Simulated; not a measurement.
## BP (model cell, started as NiAs type): a soft mode frozen in

Wanted: the energy along a soft mode of BP (model cell, started as NiAs type) and the structure at the end.

Method: DFT PBE, scalar-relativistic, plane waves, PAW; PAW set soft_1.

The structure was built from a prototype and need not be the compound's stable phase.

### Step 1. Set-up

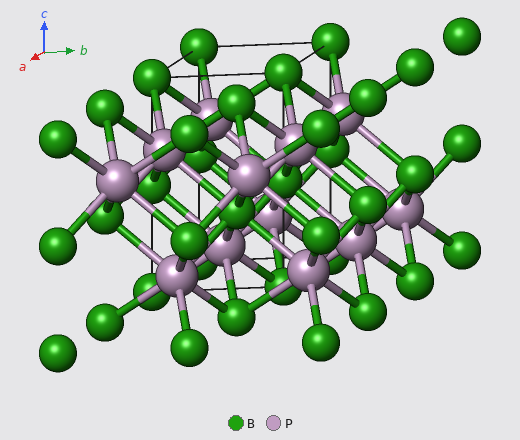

The starting structure, seen slightly off an axis (boron green, phosphorus pink). 3×2×1 cells are drawn. Bonds to atoms that aren't drawn are left out. Some periodic images of atoms are drawn too.

### Step 2. Phonons on a q mesh

The cell comes from relaxations at this level that are not shown. Stability and thermal properties need the whole zone. Linear response on a 3×3×2 q mesh gives force constants as far as a supercell of that size would.

Input file input.yaml:

```yaml
crystal:
  lattice:
    - [3.066222355, 0.0, 0.0]
    - [-1.5331111775, 2.6554264531, 0.0]
    - [0.0, 0.0, 5.077006975]
  atoms:
    - { symbol: B, position: [0.0, 0.0, 0.0] }
    - { symbol: B, position: [0.0, 0.0, 0.5] }
    - { symbol: P, position: [0.3333333333, 0.6666666667, 0.25] }
    - { symbol: P, position: [0.6666666667, 0.3333333333, 0.75] }
kpoints:
  mp_grid: { grid: [15, 15, 8] }
hamiltonian:
  xc: pbe
  pseudopotentials: { kind: paw, paw: { folder: soft_1 } }
scf:
  occupations: { method: methfessel_paxton, width: 0.2 }
output:
  eigenvalues: true
phonons:
  method: dfpt
  qmesh: [3, 3, 2]
  temperatures: { t_max: 1000, t_step: 50 }
  qpath:
    path:
      - [[0.0, 0.0, 0.0], [0.5, 0.0, 0.0], [0.33333333, 0.33333333, 0.0], [0.0, 0.0, 0.0], [0.0, 0.0, 0.5], [0.5, 0.0, 0.5], [0.33333333, 0.33333333, 0.5], [0.0, 0.0, 0.5]]
      - [[0.5, 0.0, 0.5], [0.5, 0.0, 0.0]]
      - [[0.33333333, 0.33333333, 0.5], [0.33333333, 0.33333333, 0.0]]
    npoints: 10
```

The run is started by

```sh
dft run input.yaml --threads 4 --pin off --max-ram 10240MiB --backend cpu --events-out ev --progress --plain --runs-dir out
```

Numbers of over 12 decimals in the logs are rounded to 6 here.

Output:

```text
Warning: phonons: the dynamical matrix that this run interpolates holds no multipole term above the dipole-dipole one, and a site of this crystal is no centre of inversion, so its interpolated transverse optical and acoustic branches and sound speeds can stay off near Gamma, and the density of states and the thermodynamics with them. What a run solves at a wave vector of phonons.qpoints, Gamma apart, where the deck admits one, is free of this, and under fd what a larger phonons.supercell samples
Engine: dft, aarch64-unknown-linux-gnu
Pseudopotentials: kind: paw
Pseudopotential: B, paw, valence charge 3, recommended cutoff 420 eV (normal), soft_1/B.paw
Pseudopotential: P, paw, valence charge 5, recommended cutoff 420 eV (normal), soft_1/P.paw
Functional definition: PBE
  parameter kappa = 0.804
  parameter beta = 0.066725
  exchange = pbe_x(kappa = kappa, mu = beta*pi^2/3)
  correlation = pbe_c(beta = beta)
Crystal: 4 atoms, lattice volume = 41.338 Å³
Basis set: ecut = 420 eV, 785 PW (Γ), exchange–correlation on 48×48×72 points (8 copies of the dense FFT grid, shifted against one another)
Bands: 12, of which v1, the nominal top of the filled ones, is band 8 counted from 1 (7 counted from 0)
Symmetry: 24 space group operations
k-points: 135 of 1800
Non-local potential: B, projectors of the file, l = 0: 2, l = 1: 2, l = 2: 1
Non-local potential: P, projectors of the file, l = 0: 2, l = 1: 2, l = 2: 1
PAW form: soft (Blöchl's): semilocal exchange-correlation on the pseudo side does not see the compensation charge
PAW one-centre angular grid: B, 110 points (default); XC on 64 Gauss nodes
PAW one-centre angular grid: P, 110 points (default); XC on 64 Gauss nodes
Initial density: superposition of atomic densities (chi_scale 0.1, normalization cell, long waves kept (reshape's long-wave potential 0.00 eV rms))
Initial wavefunctions: pseudopotential atomic-orbital guess
Functional: x = pbe(κ = 0.804, μ = 0.219515), c = pbe(β = 0.066725)
SCF iter   1: F=—  HF=-1820.539962 eV  |F-HF|=—  |Δ(HF+E_count)|=         —  Δρ=5.23e-2  dr2=1.42e0  ethr=3.10e-3  ⟨swp⟩=5.3  Hψ=10267  notcnv=0
preconditioner: auto → none  [metal: Δε(μ)=0.004 eV  Ē_g=9.649 eV  σ=0.200 eV  W_gap=0.02  n_scr=2 (ndim 8)  ℏωp=23.1 eV  f_vac=0.000  D(μ)=1.11/eV (n_scr^D=2)  sad-step TF]
SCF iter   2: F=—  HF=-1820.275125 eV  |F-HF|=—  |Δ(HF+E_count)|=   2.65e-1  S|Δr|=    0.00e0  Δρ=3.09e-2  dr2=5.01e-1  ethr=3.10e-3  ⟨swp⟩=1.6  Hψ=2838  notcnv=0  defer=3
SCF iter   3: F=—  HF=-1820.133739 eV  |F-HF|=—  |Δ(HF+E_count)|=   1.41e-1  S|Δr|=    0.00e0  Δρ=1.60e-3  dr2=8.88e-4  ethr=3.10e-3  ⟨swp⟩=2.6  Hψ=3077  notcnv=0  defer=3
SCF iter   4: F=—  HF=-1820.134248 eV  |F-HF|=—  |Δ(HF+E_count)|=   5.09e-4  S|Δr|=    0.00e0  Δρ=2.98e-4  dr2=2.24e-5  ethr=5.55e-6  ⟨swp⟩=2.6  Hψ=2824  notcnv=0  defer=3
SCF iter   5: F=—  HF=-1820.134252 eV  |F-HF|=—  |Δ(HF+E_count)|=   4.24e-6  S|Δr|=    0.00e0  Δρ=3.57e-5  dr2=4.65e-7  ethr=1.40e-7  ⟨swp⟩=2.3  Hψ=2639  notcnv=0  defer=3
SCF iter   6: F=—  HF=-1820.134251 eV  |F-HF|=—  |Δ(HF+E_count)|=   9.22e-7  S|Δr|=    0.00e0  Δρ=4.40e-6  dr2=4.24e-9  ethr=2.91e-9  ⟨swp⟩=2.3  Hψ=2703  notcnv=0  defer=11
SCF iter   7: F=—  HF=-1820.134251 eV  |F-HF|=—  |Δ(HF+E_count)|=   4.19e-9  S|Δr|=    0.00e0  Δρ=3.90e-7  dr2=3.15e-11  ethr=2.65e-11  ⟨swp⟩=2.2  Hψ=2656  notcnv=0  defer=11
SCF iter   8: F=-1820.134251 eV  HF=-1820.134251 eV  |F-HF|=1.36e-12  |Δ(HF+E_count)|=  3.75e-11  S|Δr|=    0.00e0  Δρ=2.47e-8  dr2=8.78e-14  ethr=1.00e-12  ⟨swp⟩=5.8  Hψ=7135  notcnv=0
SCF 1 converged in 8 iterations: F = -1820.134251 eV  dr2 = 8.78e-14
  greatest PAW one-centre occupation: 0.793 electrons in one spin orbital (limit 2), on the P atom at site 3 (counted from 0), in its partial waves of l = 0
Initial density: read from a saved state, or passed on in memory by an earlier SCF of this step, an earlier step, the calling program or the single point that the run made first
iter 1 solved again at ethr=2.06e-7 eV; its pass at ethr=3.10e-3 eV (dr2=3.29e-5 eV) is discarded
SCF iter   1: F=—  HF=-1820.134251 eV  |F-HF|=—  |Δ(HF+E_count)|=         —  Δρ=2.55e-7  dr2=3.47e-11  ethr=2.06e-7  ⟨swp⟩=3.1  Hψ=15591  notcnv=0
eigensolver tolerance schedule: the retry pair's looser diagonalisation over-reported the residual by 947954.20 of it (diagonalisation noise at an unbounded share of the residual, at the tolerance the schedule requests for it); recorded, not acted on — ethr = c·dr2/N_el stays at c = 1.0e-1
preconditioner: auto → none  [metal: Δε(μ)=0.020 eV  Ē_g=9.701 eV  σ=0.200 eV  W_gap=0.08  n_scr=2 (ndim 8)  ℏωp=23.1 eV  f_vac=0.000  D(μ)=1.36/eV (n_scr^D=8)]
SCF iter   2: F=—  HF=-1820.134251 eV  |F-HF|=—  |Δ(HF+E_count)|=   4.74e-7  S|Δr|=    0.00e0  Δρ=1.93e-7  dr2=2.15e-11  ethr=1.00e-12  ⟨swp⟩=3.3  Hψ=3855  notcnv=0
SCF iter   3: F=-1820.134251 eV  HF=-1820.134251 eV  |F-HF|=4.09e-12  |Δ(HF+E_count)|=  4.77e-12  S|Δr|=    0.00e0  Δρ=1.05e-7  dr2=6.21e-12  ethr=1.00e-12  ⟨swp⟩=1.5  Hψ=4880  notcnv=0
SCF 2 converged in 3 iterations: F = -1820.134251 eV  dr2 = 6.21e-12
phonons: the bands overlap, so this run is a metal and interpolates without the dipole-dipole term. If the crystal is really an insulator or semiconductor, its LO-TO splitting is missing
NSCF: frozen V_eff on 135 k-points
WARN: eigensolver did not converge in 2 slots of this pass, the one above among them; of largest residual over every band (k=41): 1 band(s) unlocked (lowest unlocked band 11, counted from 0; max residual 9.48e-6 eV among the unlocked bands, 9.48e-6 eV over every band); of lowest unlocked band (k=41): band 11
NSCF: frozen V_eff on 488 k-points
DFPT response loops at q = (0, 0, 0) (fractional): preconditioner auto → Kerker (q_TF=auto, 2.329 Å⁻¹) (partly filled bands, converged f_vac=0.000); β = 1.00, the filter's whole step (`scf.mixing.beta` (0.50) is not read by the response loops under this deck's `scf.mixing.preconditioner`; to damp them name `kerker` or `kerker_dos`, under which they read `scf.mixing.beta`, and type it under 1.00, their step now; both keys bind the ground state too); Broyden in place of MSR1
NSCF: frozen V_eff on 976 k-points
DFPT response loops at q = (0, 0, -0.5) (fractional): mixed as the last ones told, above
NSCF: frozen V_eff on 1920 k-points
DFPT response loops at q = (0, 0.333333, 0) (fractional): mixed as the last ones told, above
NSCF: frozen V_eff on 1920 k-points
DFPT response loops at q = (0, 0.333333, -0.5) (fractional): mixed as the last ones told, above
NSCF: frozen V_eff on 1830 k-points
DFPT response loops at q = (0.333333, 0.333333, 0) (fractional): mixed as the last ones told, above
NSCF: frozen V_eff on 1830 k-points
DFPT response loops at q = (0.333333, 0.333333, -0.5) (fractional): mixed as the last ones told, above
SCF converged after 8 iterations
Stability not checked: this state was not tested for a lower state beside it, because cold or Methfessel-Paxton smearing, or corrected tetrahedra, fill the levels in a way that the test cannot read (fill_not_monotonic; see scf.lower_state_search)
Free energy (F): -1820.134251 eV
Harris-Foulkes:  -1820.134251 eV  (|F-HF|=1.36e-12)
Internal energy: -1820.132741 eV  (E = F + TS)
E sigma→0 (E₀):  -1820.133874 eV
Entropy (-TS):   -0.001509 eV (-0.377 meV/atom)
Fermi energy:    11.615618 eV
--- Per-component energies (eV) ---
  E_band       = 77.498325
  E_kinetic    = 233.191629
  E_local      = -41.921975  (includes V_loc(G=0)·N_el)
  E_nonlocal   = 81.957051
  E_hartree    = 12.135540
  E_xc         = -211.802403
  E_vxc        = -200.093993  (∫ρ·V_xc dr)
  E_paw        = -1271.942175  (= ΣΔE_a)
  E_vpaw       = -19.905474  (= ΣTr[D̂ρ^β])
  E_aug_tail   = 0.000007  (compensation charges beyond the density's cutoff)
  E_ewald      = -621.750415
  E_smearing   = -0.001509  (= −TS)
  E_closure    = -0.000000  (closes the sum)
  Σ components = -1820.134251   (vs F -1820.134251, Δ=0.00e0)
--- Band table (eV; the first three rows and the last of 135) ---
  k-point 0: bands = [... 4 lower, 10.4686, 11.7867, 12.7186, 12.7186, 14.4829, 14.4829, 16.0859, 16.1855]
  k-point 1: bands = [... 4 lower, 10.5350, 11.1251, 12.6245, 12.6245, 14.4786, 14.4786, 16.1061, 16.2326]
  k-point 2: bands = [... 4 lower, 10.7309, 10.7309, 12.3377, 12.3377, 14.5569, 14.5569, 16.1589, 16.2836]
  k-point 134: bands = [... 4 lower, 3.8438, 3.8438, 11.5991, 11.5991, 11.8920, 11.8920, 13.9488, 13.9488]
--- Phonons (Γ-DFPT): 4 representative perturbations + reference (Σ response iterations 12) ---
  ASR residual: 9.439e-6 → 0.000e0 eV/Å²; symmetrization residual: 1.253e-7 eV/Å²
  ASR residual per site (eV/Å²): 9.44e-6 9.44e-6 5.14e-6 5.14e-6
  Γ frequencies (cm⁻¹): -440.99 -322.85 -322.85 0.00 0.00 0.00 187.12 187.12 271.01 271.01 277.85 391.89
--- Phonons (arbitrary-q DFPT): 6 irreducible q on the 3×3×2 mesh ---
  q = [0.0000, 0.0000, 0.0000] (star 1, of the zone-centre solve; hermiticity 2.16e-8, symmetrization 5.05e-15): -440.99 -322.85 -322.85 -0.00 -0.00 0.00 187.12 187.12 271.01 271.01 277.85 391.89
  q = [0.0000, 0.0000, -0.5000] (star 1, 4 solved perturbations in 1135 linear systems a pass and spin channel, the states on 488 of 1800 k-point pairs; hermiticity 5.67e-8, symmetrization 2.01e-11): -220.21 -220.21 -129.00 -129.00 -129.00 -129.00 260.44 260.44 260.44 260.44 285.40 285.40
  q = [0.0000, 0.3333, 0.0000] (star 6, 6 solved perturbations in 4680 linear systems a pass and spin channel, the states on 960 of 1800 k-point pairs; hermiticity 5.04e-8, symmetrization 8.25e-12): -377.98 -61.41 82.16 131.81 193.50 194.09 256.71 294.61 328.39 340.41 381.44 453.53
  q = [0.0000, 0.3333, -0.5000] (star 6, 6 solved perturbations in 4680 linear systems a pass and spin channel, the states on 960 of 1800 k-point pairs; hermiticity 6.23e-8, symmetrization 1.15e-11): -197.69 -197.69 78.50 78.50 172.58 172.58 261.31 261.31 313.27 313.27 372.72 372.72
  q = [0.3333, 0.3333, 0.0000] (star 2, 4 solved perturbations in 2068 linear systems a pass and spin channel, the states on 915 of 1800 k-point pairs; hermiticity 3.58e-8, symmetrization 1.60e-8): -398.97 121.33 121.33 151.43 274.57 274.57 317.54 352.46 352.46 364.80 364.80 365.09
  q = [0.3333, 0.3333, -0.5000] (star 2, 4 solved perturbations in 2068 linear systems a pass and spin channel, the states on 915 of 1800 k-point pairs; hermiticity 5.86e-8, symmetrization 3.23e-8): -168.93 -168.93 88.71 88.71 303.53 303.53 327.42 327.42 342.30 342.30 418.33 418.33
  sum rule: each row above includes the acoustic sum rule's correction from the zone centre's row sums; it moved no ω² by more than (0.49 cm⁻¹)²
  mesh force constants: q→R imaginary residual 0.00e0; ASR residual 9.439e-6 → 0.000e0 eV/Å²; symmetrization residual 3.553e-15 eV/Å²
  interpolated dispersion: 93 rows × 12 modes
  density of states and harmonic sums: on the 24×24×12 q-mesh, interpolated from the force constants of a 3×3×2 supercell (no non-analytic term)
  largest difference from the sums on the solved wave vectors: F 1.17e-1 eV, S 1.65e-4 and C_V 4.85e-5 eV/K
  zero-point energy: 0.159282 eV/cell   skipped modes (ω ≤ 0): 805, of them read as no rigid motion or as one in doubt: 802 (1.771e0 modes/cell left out, lowest -440.99 cm⁻¹)   left out of the sums: 1.48e-1 of the cell's modes: C_V's classical limit lies that fraction below 3 k_B per atom; for a crystal, a wire or a layer, F and S can be off by more, and a phonons.interpolated_qmesh denser along its periods is the remedy for the sampling
```

Wall time 2.8 min (4 threads of Arm Neoverse V1, shared host); peak memory 1.3 GiB; 11 min of CPU time.

The column dr2 measures how far the density is from self-consistency, as an energy; F and HF (Harris–Foulkes) agree once it is small.

This step gave:

| Quantity | Value |
| --- | --- |
| volume per atom | 10.33 Å³ |
| gap on the k-mesh | 0 eV |
| sum-rule residual before enforcement | 9.44e-6 eV/Å² |
| lowest frequency on the path | -441.0 cm⁻¹ |
| point group | 6/mmm |
| highest frequency on the path or at a solved wavevector | 489.3 cm⁻¹ |
| highest optical mode at the zone centre (no LO-TO term) | 391.9 cm⁻¹ |
| lowest optical zone-centre mode | -441.0 cm⁻¹ |
| lowest mode on the q mesh (acoustic modes at Γ apart) | -441.0 cm⁻¹ |

Frequencies (cm⁻¹) solved at each irreducible wavevector; negative means imaginary. Frequencies by wavevector, by row:

```csv
q in reciprocal lattice units,star,mode 1,mode 2,mode 3,mode 4,mode 10,mode 11,mode 12
0 0 0,1,-441,-322.9,-322.9,0,271,277.9,391.9
0 0 -0.5,1,-220.2,-220.2,-129,-129,260.4,285.4,285.4
0 0.3333 0,6,-378,-61.4,82.2,131.8,340.4,381.4,453.5
0 0.3333 -0.5,6,-197.7,-197.7,78.5,78.5,313.3,372.7,372.7
0.3333 0.3333 0,2,-399,121.3,121.3,151.4,364.8,364.8,365.1
0.3333 0.3333 -0.5,2,-168.9,-168.9,88.7,88.7,342.3,418.3,418.3
```

Interpolated from a 3×3×2 q mesh. The phonon branches at the labelled points (cm⁻¹):

```csv
point,branch 1,branch 2,branch 3,branch 4,branch 9,branch 10,branch 11,branch 12
Γ,-441,-323,-323,0,271,271,278,392
M,-363,74,141,163,352,375,421,489
K,-399,121,121,151,352,365,365,365
Γ,-441,-323,-323,0,271,271,278,392
A,-220,-220,-129,-129,260,260,285,285
L,-188,-188,73,73,355,355,407,407
H,-169,-169,89,89,342,342,418,418
A,-220,-220,-129,-129,260,260,285,285
jump to L,-188,-188,73,73,355,355,407,407
M,-363,74,141,163,352,375,421,489
jump to H,-169,-169,89,89,342,342,418,418
K,-399,121,121,151,352,365,365,365
```

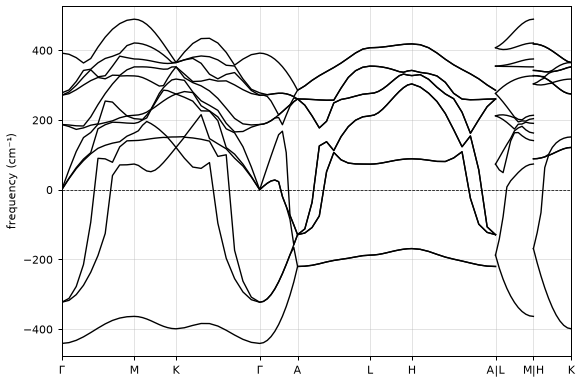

Phonon branches along the path.

Symmetry leaves 6 wavevectors to solve. The lowest mode among them, the acoustic zeros apart, lies at Γ and is imaginary, 441.0i cm⁻¹, so the energy falls along it.

### Step 3. The mode frozen in, largest atomic shift 0 Å

The mode followed lies at q = (0.333, 0.333, 0) with frequency 399.0i cm⁻¹, one of the unstable modes though not the softest. At small amplitude the distorted cell has space group no. 185 by a symmetry search on the positions. The undistorted cell that holds it gives the zero of energy on the same k mesh.

System of this step: BP (model cell, started as NiAs type). The structure is hexagonal, space group P6_3/mmc (No. 194). Conventional cell: a = 3.066 Å, b = 3.066 Å, c = 5.077 Å, α = 90.00°, β = 90.00°, γ = 120.00°. B has 6 P at 2.18 Å nearest. P has 6 B at 2.18 Å nearest. Farther neighbours are not listed.

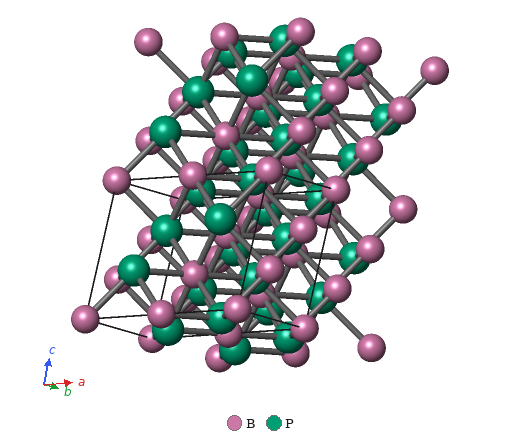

The cell of this step (boron pink, phosphorus teal). 1×2×2 cells are drawn. Some periodic images of atoms are drawn too.

Input file input.yaml:

```yaml
crystal:
  lattice:
    - [0.0, 0.0, 5.077006975]
    - [4.5993335325, 2.6554264531, 0.0]
    - [1.0e-10, 5.3108529062, 0.0]
  atoms:
    - { symbol: B, position: [0.0, 0.6666666667, 0.6666666667] }
    - { symbol: B, position: [0.0, 0.0, 0.0] }
    - { symbol: B, position: [0.0, 0.3333333333, 0.3333333333] }
    - { symbol: B, position: [0.5, 0.6666666667, 0.6666666667] }
    - { symbol: B, position: [0.5, 0.0, 0.0] }
    - { symbol: B, position: [0.5, 0.3333333333, 0.3333333333] }
    - { symbol: P, position: [0.25, 1.0, 0.3333333333] }
    - { symbol: P, position: [0.25, 0.3333333333, 0.6666666667] }
    - { symbol: P, position: [0.25, 0.6666666667, 0.0] }
    - { symbol: P, position: [0.75, 0.3333333333, 1.0] }
    - { symbol: P, position: [0.75, 0.6666666667, 0.3333333333] }
    - { symbol: P, position: [0.75, 0.0, 0.6666666667] }
kpoints:
  mp_grid: { grid: [8, 9, 9] }
hamiltonian:
  xc: pbe
  pseudopotentials: { kind: paw, paw: { folder: soft_1 } }
scf:
  occupations: { method: methfessel_paxton, width: 0.2 }
output:
  forces: true
  stress: true
  eigenvalues: true
```

Output:

```text
[...]
Crystal: 12 atoms, lattice volume = 124.013 Å³
Basis set: ecut = 420 eV, 2387 PW (Γ), exchange–correlation on 72×72×72 points (8 copies of the dense FFT grid, shifted against one another)
Bands: 36, of which v1, the nominal top of the filled ones, is band 24 counted from 1 (23 counted from 0)
Symmetry: 72 space group operations
[...]
k-points: 60 of 648
[...]
k-point 0: bands = [... 20 lower, 7.2592, 10.4663, 10.4663, 11.7852, 12.7196, 12.7196, 14.4782, 14.4782, ... 8 higher]
  k-point 1: bands = [... 20 lower, 8.0650, 9.8478, 10.1146, 11.8150, 12.3945, 12.8970, 14.1362, 14.3321, ... 8 higher]
  k-point 2: bands = [... 20 lower, 9.1380, 9.3405, 9.3781, 11.8525, 11.8657, 12.8733, 13.3017, 13.9405, ... 8 higher]
  k-point 59: bands = [... 20 lower, 9.0872, 9.0872, 9.0872, 9.0872, 12.5287, 12.5287, 12.5287, 12.5287, ... 8 higher]
[key lines of the parts left out:]
SCF converged after 7 iterations
Free energy (F): -5460.415228 eV
Fermi energy:    11.561763 eV
P = ⅓ Tr σ = -0.0644 GPa (-0.644 kbar)
```

Wall time 3.8 s (4 threads); peak memory 0.5 GiB.

This step gave:

```
pressure                         : -0.06442 GPa
energy from the undistorted cell : 0 meV/atom
```

The run ends at a pressure of -0.06 GPa.

### Step 4. The mode frozen in, largest atomic shift 0.6 Å

The atoms are moved along the unstable eigenvector, the largest shift by 0.6 Å, with the cell fixed.

Input file input.yaml:

```yaml
crystal:
  lattice:
    - [0.0, 0.0, 5.077006975]
    - [4.5993335325, 2.6554264531, 0.0]
    - [1.0e-10, 5.3108529062, 0.0]
  atoms:
    - { symbol: B, position: [0.0590942196, 0.6666668679, 0.6666664654] }
    - { symbol: B, position: [0.0590942196, 2.012e-07, -2.012e-07] }
    - { symbol: B, position: [-0.1181798652, 0.3333329309, 0.3333337358] }
    - { symbol: B, position: [0.5590942196, 0.6666664654, 0.6666668679] }
    - { symbol: B, position: [0.5590942196, -2.012e-07, 2.012e-07] }
    - { symbol: B, position: [0.3818201348, 0.3333337358, 0.3333329309] }
    - { symbol: P, position: [0.2499998832, 1.0, 0.3333333333] }
    - { symbol: P, position: [0.2499998832, 0.3333333333, 0.6666666667] }
    - { symbol: P, position: [0.2500002336, 0.6666666667, 0.0] }
    - { symbol: P, position: [0.7499998832, 0.3333333333, 1.0] }
    - { symbol: P, position: [0.7499998832, 0.6666666667, 0.3333333333] }
    - { symbol: P, position: [0.7500002336, 0.0, 0.6666666667] }
kpoints:
  mp_grid: { grid: [8, 9, 9] }
hamiltonian:
  xc: pbe
  pseudopotentials: { kind: paw, paw: { folder: soft_1 } }
scf:
  occupations: { method: methfessel_paxton, width: 0.2 }
output:
  forces: true
  stress: true
  eigenvalues: true
```

Output:

```text
[...]
k-point 0: bands = [... 20 lower, 7.6666, 9.8734, 9.8734, 12.3337, 12.3337, 12.6791, 15.1349, 15.9648, ... 8 higher]
  k-point 1: bands = [... 20 lower, 8.6035, 9.3586, 9.6199, 12.0108, 12.4193, 12.6919, 15.1585, 15.5497, ... 8 higher]
  k-point 2: bands = [... 20 lower, 8.7761, 9.1753, 9.9563, 11.5497, 12.2904, 12.6771, 14.6521, 15.0451, ... 8 higher]
  k-point 59: bands = [... 20 lower, 9.0798, 9.0798, 9.0798, 9.0798, 12.5815, 12.5815, 12.7047, 12.7047, ... 8 higher]
[key lines of the parts left out:]
SCF converged after 7 iterations
Free energy (F): -5462.319645 eV
Fermi energy:    11.724205 eV
P = ⅓ Tr σ = 7.9454 GPa (79.454 kbar)
```

Run time: 6.6 s. Hardware: 4 threads; peak memory 0.5 GiB.

This step gave:

```
pressure                         : 7.945 GPa
energy from the undistorted cell : -158.5 meV/atom
```

The energy, extrapolated to zero smearing, is -158.54 meV/atom against the undistorted cell.

The run ends at a pressure of 7.95 GPa, with forces up to 1.2 eV/Å.

(Continued in part 2 of 3.)

[Logs are printed without paths, hosts, clocks, repeated set-up lines and the standing remarks that a program may print on its own settings, such as how far it seeks lower states.]

[Hosts, paths, dates, database ids (printed as entryN), source tags and the programs' standing remarks are cut or masked in the printed files.]
